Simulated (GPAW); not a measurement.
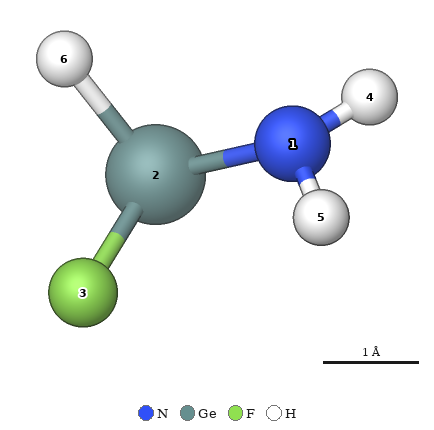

Fig. 1: The input geometry (ball-and-stick view, seen at a tilt; atoms are numbered from 1 in the order of the input). Sticks mark near contacts.

# GeNH₃F: property calculation

GeNH₃F, multiplicity 2, SMILES [NH2][GeH][F], computed with PBE/dzp, UKS, scalar-relativistic datasets (GPAW 26.7.0).

The geometry comes from this level: GFN2-xTB.

Input file (mol_sp.py):
```python
import numpy as np
from ase import Atoms
from ase.units import Debye
from gpaw import GPAW

# Geometry
mol = Atoms('NGeFHHH',
    positions=[[ -0.520680,   0.364910,  -0.622650],
               [  0.046330,  -0.269220,   1.020040],
               [  1.131390,  -1.545380,   0.345900],
               [ -1.333740,   0.959070,  -0.687310],
               [ -0.544300,  -0.309490,  -1.375280],
               [  1.221000,   0.800120,   1.319300]])
mol.center(vacuum=4.5)
mol.set_initial_magnetic_moments([0.333333, 0.333333, 0.333333, 0.0, 0.0, 0.0])

# Calculator
dft = GPAW(mode='lcao',
           occupations={'name': 'fermi-dirac', 'width': 0.0, 'fixmagmom': True},
           basis='dzp',
           maxiter=150,
           xc='PBE',
           h=0.18,
           symmetry='off',
           txt='-')
mol.calc = dft

energy = mol.get_potential_energy()
print(f'Energy: {energy:.5f} eV')
forces = mol.get_forces()
print('Forces (eV/Ang)')
for symbol, f in zip(mol.symbols, forces):
    print(f'{symbol:2} {f[0]:9.4f} {f[1]:9.4f} {f[2]:9.4f}')
dipole = mol.get_dipole_moment() / Debye
print(f'Dipole                  {np.linalg.norm(dipole):.3f} D')
print('Moments:', mol.get_magnetic_moments().round(3))
```

Run on 1 thread of Arm Neoverse V1, 24 GiB of memory available, shared host.

Launched with:
```bash
python mol_sp.py > mol_sp.log
```

The program's output:
```
__  _  _
 | _ |_)|_||  |
 |__||  | ||/\| - 26.7.0

units:  Angstrom and eV
cores:  1
OpenMP: False

Versions:
  Python: 3.12.14
  ASE:    3.29.0
  Numpy:  2.5.5
  Scipy:  1.18.1
  Libxc:  7.0.0

        _gpaw.cpython-312-aarch64-linux-gnu.so

Input parameters:
  mode=LCAO(),
  basis={'default': 'dzp'},
  h=0.18,
  maxiter=150,
  occupations=Occupations(name='fermi-dirac', width=0.0, fixmagmom=True),
  symmetry=Symmetry(point_group=False, time_reversal=False),
  xc=XC(name='PBE')
        .---------------------------.
       /|                           |
      / |                           |
     /  |                           |
    /   |                           |
   /    |                           |
  /     |                           |
 *      |                           |
 |      |             H             |
 |      |          Ge               |
 |      |                           |
 |      |       H N  F              |
 |      |        H                  |
 |      |                           |
 |      .---------------------------.
 |     /                           /
 |    /                           /
 |   /                           /
 |  /                           /
 | /                           /
 |/                           /
 *---------------------------*

Atoms  # Å, Bohr magnetons
|   | symbol |        x |        y |        z |    initial magnetic moments |
|---|--------|----------|----------|----------|-----------------------------|
| 0 |      N | 5.313060 | 6.410290 | 5.252630 | ( 0.0000,  0.0000,  0.3333) |
| 1 |     Ge | 5.880070 | 5.776160 | 6.895320 | ( 0.0000,  0.0000,  0.3333) |
| 2 |      F | 6.965130 | 4.500000 | 6.221180 | ( 0.0000,  0.0000,  0.3333) |
| 3 |      H | 4.500000 | 7.004450 | 5.187970 | ( 0.0000,  0.0000,  0.0000) |
| 4 |      H | 5.289440 | 5.735890 | 4.500000 | ( 0.0000,  0.0000,  0.0000) |
| 5 |      H | 7.054740 | 6.845500 | 7.194580 | ( 0.0000,  0.0000,  0.0000) |

Unit cell  # Å
| periodic |         x |         y |         z |   lengths |    angles |
|----------|-----------|-----------|-----------|-----------|-----------|
|       no | 11.554740 |  0.000000 |  0.000000 | 11.554740 | 90.000000 |
|       no |  0.000000 | 11.504450 |  0.000000 | 11.504450 | 90.000000 |
|       no |  0.000000 |  0.000000 | 11.694580 | 11.694580 | 90.000000 |

Number of symmetries: 1
Symmetry operations  # r_c * U_cc + t_c -> r_c
|   | kind |            matrix            |
|---|------|------------------------------|
| 0 |  E   |  1, 0, 0,  0, 1, 0,  0, 0, 1 |

BZ-sampling:
  Number of BZ points: 1
  Number of IBZ points: 1

  Monkhorst-Pack size: [1, 1, 1]
  Monkhorst-Pack shift: [0, 0, 0]

K-points  # in reciprocal-cell coordinates
|   |                                coordinates |     weight |
|---|--------------------------------------------|------------|
| 0 | (  0.00000000,   0.00000000,   0.00000000) | 1.00000000 |

basis functions: 54
Spin-components: 2 (collinear spins)
Bands:           15
Projectors:      24
Spin-degeneracy: 1
Datatype:        <class 'float'>

  Storage: CPU
  Wave functions: 12_960 bytes (12_960 per core)

Parallelization:
  kpt:    1
  domain: 1
  band:   1

Density:
  Valence electrons: 19.0
  Components: 2
  Grid points: [64 64 64]
  Charge: 0.0  # |e|

Potential:
  Grid points: [64 64 64]

species:
  N:
    name:    Nitrogen
    Z:       7.0
    valence: 5
    core:    2
    charge:  0.0  # [|e|]
    file:    N.PBE.gz
    compensation charges:
      type: gauss
      rc: 0.18  # [Å]
      lmax: 2
    cutoffs:
      filter: 1.11  # [Å]
      core: 0.96  # [Å]
    projectors
    | kind |    occ | energy [eV] | rcut [Å] |
    |------|--------|-------------|----------|
    |   2s |  2.000 |     -18.583 |    0.603 |
    |   2p |  3.000 |      -7.089 |    0.529 |
    |    s |        |       8.629 |    0.603 |
    |    p |        |      20.123 |    0.529 |
    |    d |        |       0.000 |    0.577 |

    LCAO basis set for N:
      Name: dzp
      File: N.dzp.basis.gz
      Number of radial functions: 5
      Number of spherical harmonics: 13
        l=0, rc=4.8594 Bohr: 2s-sz confined orbital
        l=1, rc=6.0625 Bohr: 2p-sz confined orbital
        l=0, rc=2.6094 Bohr: 2s-dz split-valence wave
        l=1, rc=3.2656 Bohr: 2p-dz split-valence wave
        l=2, rc=6.0625 Bohr: d-type Gaussian polarization
      Number of RI-basis functions 0

  Ge:
    name:    Germanium
    Z:       32.0
    valence: 4
    core:    28
    charge:  0.0  # [|e|]
    file:    Ge.PBE.gz
    compensation charges:
      type: gauss
      rc: 0.32  # [Å]
      lmax: 2
    cutoffs:
      filter: 1.77  # [Å]
      core: 3.42  # [Å]
    projectors
    | kind |    occ | energy [eV] | rcut [Å] |
    |------|--------|-------------|----------|
    |   4s |  2.000 |     -11.726 |    1.005 |
    |   4p |  2.000 |      -3.896 |    1.005 |
    |    s |        |      15.485 |    1.005 |
    |    p |        |      23.315 |    1.005 |
    |    d |        |       0.000 |    1.005 |

    LCAO basis set for Ge:
      Name: dzp
      File: Ge.dzp.basis.gz
      Number of radial functions: 5
      Number of spherical harmonics: 13
        l=0, rc=6.6406 Bohr: 4s-sz confined orbital
        l=1, rc=8.9688 Bohr: 4p-sz confined orbital
        l=0, rc=3.7500 Bohr: 4s-dz split-valence wave
        l=1, rc=5.3281 Bohr: 4p-dz split-valence wave
        l=2, rc=8.9688 Bohr: d-type Gaussian polarization
      Number of RI-basis functions 0

  F:
    name:    Fluorine
    Z:       9.0
    valence: 7
    core:    2
    charge:  0.0  # [|e|]
    file:    F.PBE.gz
    compensation charges:
      type: gauss
      rc: 0.20  # [Å]
      lmax: 2
    cutoffs:
      filter: 1.14  # [Å]
      core: 0.74  # [Å]
    projectors
    | kind |    occ | energy [eV] | rcut [Å] |
    |------|--------|-------------|----------|
    |   2s |  2.000 |     -29.898 |    0.635 |
    |   2p |  5.000 |     -11.110 |    0.635 |
    |    s |        |      -2.687 |    0.635 |
    |    p |        |      16.102 |    0.635 |
    |    d |        |       0.000 |    0.635 |

    LCAO basis set for F:
      Name: dzp
      File: F.dzp.basis.gz
      Number of radial functions: 5
      Number of spherical harmonics: 13
        l=0, rc=3.8594 Bohr: 2s-sz confined orbital
        l=1, rc=4.8750 Bohr: 2p-sz confined orbital
        l=0, rc=2.0156 Bohr: 2s-dz split-valence wave
        l=1, rc=2.6094 Bohr: 2p-dz split-valence wave
        l=2, rc=4.8750 Bohr: d-type Gaussian polarization
      Number of RI-basis functions 0

  H:
    name:    Hydrogen
    Z:       1.0
    valence: 1
    core:    0
    charge:  0.0  # [|e|]
    file:    H.PBE.gz
    compensation charges:
      type: gauss
      rc: 0.15  # [Å]
      lmax: 2
    cutoffs:
      filter: 0.85  # [Å]
      core: 0.53  # [Å]
    projectors
    | kind |    occ | energy [eV] | rcut [Å] |
    |------|--------|-------------|----------|
    |   1s |  1.000 |      -6.494 |    0.476 |
    |    s |        |      20.717 |    0.476 |
    |    p |        |       0.000 |    0.476 |

    LCAO basis set for H:
      Name: dzp
      File: H.dzp.basis.gz
      Number of radial functions: 3
      Number of spherical harmonics: 5
        l=0, rc=6.4219 Bohr: 1s-sz confined orbital
        l=0, rc=3.6094 Bohr: 1s-dz split-valence wave
        l=1, rc=6.4219 Bohr: p-type Gaussian polarization
      Number of RI-basis functions 0

Reference energy: -61330.910629  # eV

eigensolver:
  <gpaw.new.lcao.eigensolver.LCAOEigensolver object at 0xe2c413ba21e0>
density mixing:
  MSR1-Mixer
  Pratt-step length: 0.05
  Maximum mixing coefficient: 0.75
  Old densities: 10
  SVD Regularization: 0.005
  Good broyden scale: 1.0
  Trust region scale: 1.0
  Backstep threshold: 4.0
  History deletion threshold: 6.0
  Fourier metric: weight=20.0, sigma=0.015

occupation numbers:
  Fixed magnetic moment: 1.000
  # Zero width

FastPoissonSolver using
    Stencil: 6*3+1=19 point O(h^6) finite-difference Laplacian
    FFT axes: []
    FST axes: [np.int64(0), np.int64(1), np.int64(2)]

xc functional:
  name: PBE with 2 nearest neighbor stencil
interpolation: tri-quintic # 5. degree polynomial

        .---------------------------.
       /|                           |
      / |                           |
     /  |                           |
    /   |                           |
   /    |                           |
  /     |                           |
 *      |                           |
 |      |             H             |
 |      |          Ge               |
 |      |                           |
 |      |       H N  F              |
 |      |        H                  |
 |      |                           |
 |      .---------------------------.
 |     /                           /
 |    /                           /
 |   /                           /
 |  /                           /
 | /                           /
 |/                           /
 *---------------------------*

Atoms  # Å, Bohr magnetons
|   | symbol |        x |        y |        z |    initial magnetic moments |
|---|--------|----------|----------|----------|-----------------------------|
| 0 |      N | 5.313060 | 6.410290 | 5.252630 | ( 0.0000,  0.0000,  0.3333) |
| 1 |     Ge | 5.880070 | 5.776160 | 6.895320 | ( 0.0000,  0.0000,  0.3333) |
| 2 |      F | 6.965130 | 4.500000 | 6.221180 | ( 0.0000,  0.0000,  0.3333) |
| 3 |      H | 4.500000 | 7.004450 | 5.187970 | ( 0.0000,  0.0000,  0.0000) |
| 4 |      H | 5.289440 | 5.735890 | 4.500000 | ( 0.0000,  0.0000,  0.0000) |
| 5 |      H | 7.054740 | 6.845500 | 7.194580 | ( 0.0000,  0.0000,  0.0000) |

Unit cell  # Å
| periodic |         x |         y |         z |   lengths |    angles |
|----------|-----------|-----------|-----------|-----------|-----------|
|       no | 11.554740 |  0.000000 |  0.000000 | 11.554740 | 90.000000 |
|       no |  0.000000 | 11.504450 |  0.000000 | 11.504450 | 90.000000 |
|       no |  0.000000 |  0.000000 | 11.694580 | 11.694580 | 90.000000 |

Number of symmetries: 1
Symmetry operations  # r_c * U_cc + t_c -> r_c
|   | kind |            matrix            |
|---|------|------------------------------|
| 0 |  E   |  1, 0, 0,  0, 1, 0,  0, 0, 1 |

BZ-sampling:
  Number of BZ points: 1
  Number of IBZ points: 1

  Monkhorst-Pack size: [1, 1, 1]
  Monkhorst-Pack shift: [0, 0, 0]

K-points  # in reciprocal-cell coordinates
|   |                                coordinates |     weight |
|---|--------------------------------------------|------------|
| 0 | (  0.00000000,   0.00000000,   0.00000000) | 1.00000000 |

basis functions: 54
Spin-components: 2 (collinear spins)
Bands:           15
Projectors:      24
Spin-degeneracy: 1
Datatype:        <class 'float'>

  Storage: CPU
  Wave functions: 12_960 bytes (12_960 per core)

Parallelization:
  kpt:    1
  domain: 1
  band:   1

Density:
  Valence electrons: 19.0
  Components: 2
  Grid points: [64 64 64]
  Charge: 0.0  # |e|

Potential:
  Grid points: [64 64 64]

species:
  N:
    name:    Nitrogen
    Z:       7.0
    valence: 5
    core:    2
    charge:  0.0  # [|e|]
    file:    N.PBE.gz
    compensation charges:
      type: gauss
      rc: 0.18  # [Å]
      lmax: 2
    cutoffs:
      filter: 1.11  # [Å]
      core: 0.96  # [Å]
    projectors
    | kind |    occ | energy [eV] | rcut [Å] |
    |------|--------|-------------|----------|
    |   2s |  2.000 |     -18.583 |    0.603 |
    |   2p |  3.000 |      -7.089 |    0.529 |
    |    s |        |       8.629 |    0.603 |
    |    p |        |      20.123 |    0.529 |
    |    d |        |       0.000 |    0.577 |

    LCAO basis set for N:
      Name: dzp
      File: N.dzp.basis.gz
      Number of radial functions: 5
      Number of spherical harmonics: 13
        l=0, rc=4.8594 Bohr: 2s-sz confined orbital
        l=1, rc=6.0625 Bohr: 2p-sz confined orbital
        l=0, rc=2.6094 Bohr: 2s-dz split-valence wave
        l=1, rc=3.2656 Bohr: 2p-dz split-valence wave
        l=2, rc=6.0625 Bohr: d-type Gaussian polarization
      Number of RI-basis functions 0

  Ge:
    name:    Germanium
    Z:       32.0
    valence: 4
    core:    28
    charge:  0.0  # [|e|]
    file:    Ge.PBE.gz
    compensation charges:
      type: gauss
      rc: 0.32  # [Å]
      lmax: 2
    cutoffs:
      filter: 1.77  # [Å]
      core: 3.42  # [Å]
    projectors
    | kind |    occ | energy [eV] | rcut [Å] |
    |------|--------|-------------|----------|
    |   4s |  2.000 |     -11.726 |    1.005 |
    |   4p |  2.000 |      -3.896 |    1.005 |
    |    s |        |      15.485 |    1.005 |
    |    p |        |      23.315 |    1.005 |
    |    d |        |       0.000 |    1.005 |

    LCAO basis set for Ge:
      Name: dzp
      File: Ge.dzp.basis.gz
      Number of radial functions: 5
      Number of spherical harmonics: 13
        l=0, rc=6.6406 Bohr: 4s-sz confined orbital
        l=1, rc=8.9688 Bohr: 4p-sz confined orbital
        l=0, rc=3.7500 Bohr: 4s-dz split-valence wave
        l=1, rc=5.3281 Bohr: 4p-dz split-valence wave
        l=2, rc=8.9688 Bohr: d-type Gaussian polarization
      Number of RI-basis functions 0

  F:
    name:    Fluorine
    Z:       9.0
    valence: 7
    core:    2
    charge:  0.0  # [|e|]
    file:    F.PBE.gz
    compensation charges:
      type: gauss
      rc: 0.20  # [Å]
      lmax: 2
    cutoffs:
      filter: 1.14  # [Å]
      core: 0.74  # [Å]
    projectors
    | kind |    occ | energy [eV] | rcut [Å] |
    |------|--------|-------------|----------|
    |   2s |  2.000 |     -29.898 |    0.635 |
    |   2p |  5.000 |     -11.110 |    0.635 |
    |    s |        |      -2.687 |    0.635 |
    |    p |        |      16.102 |    0.635 |
    |    d |        |       0.000 |    0.635 |

    LCAO basis set for F:
      Name: dzp
      File: F.dzp.basis.gz
      Number of radial functions: 5
      Number of spherical harmonics: 13
        l=0, rc=3.8594 Bohr: 2s-sz confined orbital
        l=1, rc=4.8750 Bohr: 2p-sz confined orbital
        l=0, rc=2.0156 Bohr: 2s-dz split-valence wave
        l=1, rc=2.6094 Bohr: 2p-dz split-valence wave
        l=2, rc=4.8750 Bohr: d-type Gaussian polarization
      Number of RI-basis functions 0

  H:
    name:    Hydrogen
    Z:       1.0
    valence: 1
    core:    0
    charge:  0.0  # [|e|]
    file:    H.PBE.gz
    compensation charges:
      type: gauss
      rc: 0.15  # [Å]
      lmax: 2
    cutoffs:
      filter: 0.85  # [Å]
      core: 0.53  # [Å]
    projectors
    | kind |    occ | energy [eV] | rcut [Å] |
    |------|--------|-------------|----------|
    |   1s |  1.000 |      -6.494 |    0.476 |
    |    s |        |      20.717 |    0.476 |
    |    p |        |       0.000 |    0.476 |

    LCAO basis set for H:
      Name: dzp
      File: H.dzp.basis.gz
      Number of radial functions: 3
      Number of spherical harmonics: 5
        l=0, rc=6.4219 Bohr: 1s-sz confined orbital
        l=0, rc=3.6094 Bohr: 1s-dz split-valence wave
        l=1, rc=6.4219 Bohr: p-type Gaussian polarization
      Number of RI-basis functions 0

Reference energy: -61330.910629  # eV

eigensolver:
  <gpaw.new.lcao.eigensolver.LCAOEigensolver object at 0xe2c405ad1dc0>
density mixing:
  MSR1-Mixer
  Pratt-step length: 0.05
  Maximum mixing coefficient: 0.75
  Old densities: 10
  SVD Regularization: 0.005
  Good broyden scale: 1.0
  Trust region scale: 1.0
  Backstep threshold: 4.0
  History deletion threshold: 6.0
  Fourier metric: weight=20.0, sigma=0.015

occupation numbers:
  Fixed magnetic moment: 1.000
  # Zero width

FastPoissonSolver using
    Stencil: 6*3+1=19 point O(h^6) finite-difference Laplacian
    FFT axes: []
    FST axes: [np.int64(0), np.int64(1), np.int64(2)]

xc functional:
  name: PBE with 2 nearest neighbor stencil
interpolation: tri-quintic # 5. degree polynomial

Initialization done in: 5.189 s

convergence criteria:
- Maximum [total energy] change in last 3 cyles: 0.0005 eV / valence electron
- Maximum integral of absolute [dens]ity change: 0.0001 electrons / valence electron
- Maximum integral of absolute [eigenst]ate change: 4e-08 eV^2 / valence electron
maximum number of iterations: 150

SCF iterations
|iter     |     time |      energy | eigst |  dens |  magmom |
|---------|----------|-------------|-------|-------|---------|
|iter:   1| 00:00:06 |  -27.044266 |      c|       |  +0.9991|
|iter:   2| 00:00:07 |  -26.466094 |      c| -0.62 |  +0.9991|
|iter:   3| 00:00:08 |  -25.019563 |      c| -0.66 |  +0.9996|
|iter:   4| 00:00:09 |  -25.008094 |      c| -1.11 |  +0.9998|
|iter:   5| 00:00:10 |  -24.998741 |      c| -1.37 |  +0.9999|
|iter:   6| 00:00:11 |  -24.993768 |      c| -1.82 |  +1.0000|
|iter:   7| 00:00:12 |  -24.994398c|      c| -2.27 |  +1.0000|
|iter:   8| 00:00:13 |  -24.994623c|      c| -2.69 |  +1.0000|
|iter:   9| 00:00:15 |  -24.994652c|      c| -3.22 |  +1.0000|
|iter:  10| 00:00:16 |  -24.994654c|      c| -3.80 |  +1.0000|
|iter:  11| 00:00:17 |  -24.994654c|      c| -4.31c|  +1.0000|

Converged in 11 steps
SCF loop duration: 11.299 s (1.027 s/step)
Energy contributions relative to reference atoms: (reference = -61330.910629)

Energy contributions:
  Kinetic:          42.899707
  Coulomb:         -41.614302
  Zero:              0.572997
  External:          0.000000
  Xc:              -26.853057
  Entropy:           0.000000
  Spinorbit:         0.000000
  ----------------------------
  Free energy:     -24.994654
  Extrapolated:    -24.994654

dipole moment: (-0.535965, 0.329433, -0.036890)  # |e|*Ang

Total magnetic moment: (0.000000, 0.000000, 1.000003)

Local magnetic moments
|        x |        y |         z |
|----------|----------|-----------|
| 0.000000 | 0.000000 |  0.113851 |  # N    0
| 0.000000 | 0.000000 |  0.144533 |  # Ge   1
| 0.000000 | 0.000000 |  0.047305 |  # F    2
| 0.000000 | 0.000000 | -0.001270 |  # H    3
| 0.000000 | 0.000000 | -0.001800 |  # H    4
| 0.000000 | 0.000000 |  0.072409 |  # H    5

Fermi levels: -5.156, -4.127
Eigenvalues  # (at kpt = [0.000, 0.000, 0.000])
| band index |      eig [eV] | occ [0-1] |      eig [eV] | occ [0-1] |
|------------|---------------|-----------|---------------|-----------|
|          0 |       -27.309 |     1.000 |       -27.206 |     1.000 |
|          1 |       -21.495 |     1.000 |       -21.175 |     1.000 |
|          2 |       -13.542 |     1.000 |       -13.286 |     1.000 |
|          3 |       -12.311 |     1.000 |       -12.200 |     1.000 |
|          4 |        -9.733 |     1.000 |        -9.568 |     1.000 |
|          5 |        -9.121 |     1.000 |        -8.782 |     1.000 |
|          6 |        -8.333 |     1.000 |        -8.128 |     1.000 |
|          7 |        -7.673 |     1.000 |        -7.481 |     1.000 |
|          8 |        -7.193 |     1.000 |        -6.632 |     1.000 |
|          9 |        -5.156 |     1.000 |        -4.127 |     0.000 |
|         10 |        -0.466 |     0.000 |        -0.146 |     0.000 |
|         11 |         0.547 |     0.000 |         0.877 |     0.000 |
|         12 |         1.686 |     0.000 |         2.118 |     0.000 |
|         13 |         2.624 |     0.000 |         2.851 |     0.000 |
|         14 |         3.242 |     0.000 |         3.291 |     0.000 |

Gap: 1.476 eV
Transition (v -> c):
  (s=1, k=0, n=8, [0.00, 0.00, 0.00]) -> (s=0, k=0, n=9, [0.00, 0.00, 0.00])
No difference between direct/indirect transitions
vacuum-level: 0.000  # V
Energy: -24.99465 eV

Forces  # eV/Ang
|        x |        y |        z |
|----------|----------|----------|
|  0.45845 |  0.56511 | -0.00857 |  # N    0
|  0.67342 | -0.03452 |  0.27779 |  # Ge   1
| -0.06465 | -0.40534 |  0.04879 |  # F    2
| -0.96309 |  0.66349 |  0.03309 |  # H    3
| -0.01995 | -0.89757 | -0.71406 |  # H    4
| -0.15098 |  0.14954 |  0.38421 |  # H    5

Force computation time: 0.348  # s
Forces (eV/Ang)
N     0.4585    0.5651   -0.0086
Ge    0.6734   -0.0345    0.2778
F    -0.0646   -0.4053    0.0488
H    -0.9631    0.6635    0.0331
H    -0.0200   -0.8976   -0.7141
H    -0.1510    0.1495    0.3842
Dipole                  3.027 D
Moments: [ 0.114  0.145  0.047 -0.001 -0.002  0.072]
```

Key numbers:

- outcome: converged
- energy relative to the program's reference atoms: −24.9947 eV
- basis functions: 54
- largest force: 1.170 eV/Å
- dipole moment: 3.03 D
- wall time: 18 s
- peak memory: 0.94 GiB
